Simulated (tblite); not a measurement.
## C2H13BN2Si2 (charge +1): frequency calculation

C2H13BN2Si2, charge +1, multiplicity 2, computed with GFN2-xTB harmonic vibrations, gas phase (tblite 0.8.0).

It belongs to a series of runs on one base structure; here: electron removed.

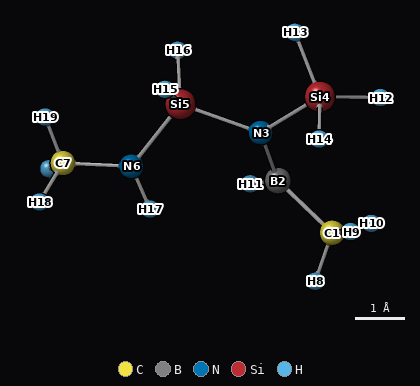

The structure (ball-and-stick view, seen at a tilt; atoms are numbered from 1 in the order of the input).

**Summary**

- outcome: converged
- total energy: −573.7659 eV
- zero-point energy: 91.5420 kcal/mol
- hardware: 1 CPU thread, shared host
- wall time: 1 s
- peak memory: 0.17 GiB

**Input file**
```
{"job": {"kind": "ir", "xc": "GFN2-xTB", "basis": "xTB"}, "charge": 1, "multiplicity": 2}
C     -2.249898     1.677982     0.014323
B     -1.064726     0.850569    -0.622253
N     -0.761158    -0.475462    -0.310866
Si    -2.062176    -1.643208     0.103603
Si     0.906731    -1.052679    -0.364012
N      1.920674     0.310364    -0.061661
C      3.353234     0.305437    -0.073125
H     -1.920380     2.649000     0.375755
H     -2.731855     1.146725     0.830283
H     -2.982388     1.878567    -0.766776
H     -0.396289     1.419403    -1.406948
H     -3.238397    -1.229595    -0.651267
H     -1.519890    -2.938964    -0.287586
H     -2.195986    -1.483006     1.554403
H      1.099482    -2.029373     0.702907
H      1.100149    -1.538350    -1.731038
H      1.532686     1.228612     0.100070
H      3.746397     0.708139     0.864281
H      3.719130    -0.707711    -0.211148
H      3.739511     0.934228    -0.881375
```

The first line tells a small driver script what to run in tblite; the rest is the geometry in Å.

Launch command:
```bash
OMP_NUM_THREADS=1 python <driver script> task.json out
```

**The program's output**
```
mode    cm-1     km/mol
  1      40.5      1.32
  2      58.7      1.70
  3      68.8      1.31
  4      93.6      0.70
  5     108.5      2.40
  6     126.3      8.29
  7     147.8      3.13
  8     175.6      0.84
  9     205.0      0.67
 10     254.2      7.33
 11     286.1      1.29
 12     363.1      2.78
 13     418.7     61.89
 14     479.8     63.12
 15     523.0      7.37
 16     550.3     93.36
 17     576.9     41.69
 18     581.4     84.65
 19     626.1     52.07
 20     663.7     10.53
 21     711.7     21.64
 22     718.7    187.81
 23     733.4    129.91
 24     755.3    114.45
 25     783.0    119.59
 26     802.7    108.33
 27     808.5    129.71
 28     868.5     44.21
 29     932.7     60.94
 30     985.5     40.11
 31    1045.8     26.36
 32    1054.1      3.12
 33    1135.0    177.89
 34    1200.0     62.31
 35    1297.8     45.18
 36    1334.1      2.68
 37    1399.7     37.25
 38    1414.5     45.97
 39    1431.6     13.55
 40    1453.5     28.48
 41    1455.0     69.32
 42    2225.4     96.02
 43    2239.3     99.63
 44    2287.0     66.76
 45    2306.0    125.60
 46    2318.0    224.49
 47    2518.3      6.67
 48    2934.0      1.89
 49    2964.2     16.02
 50    3007.6      6.52
 51    3037.5      7.46
 52    3043.4      5.02
 53    3058.5      8.69
 54    3426.2     39.45
```

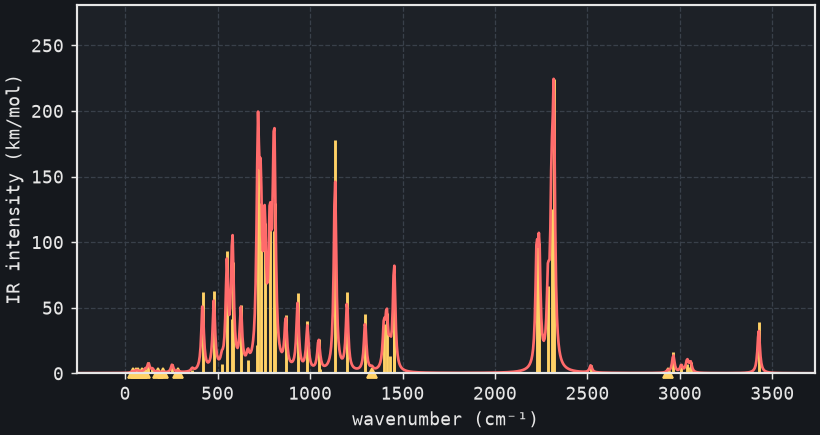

Harmonic infrared spectrum, unscaled: sticks (degenerate modes added up, dark ones marked on the axis) with a Lorentzian envelope of 16 cm⁻¹ full width, scaled to the tallest stick. 54 modes from 40 to 3426 cm⁻¹, none imaginary. The strongest line is at 2318 cm⁻¹ (224 km/mol).

Hardware: one thread of Arm Neoverse V1. The machine was shared with other jobs.
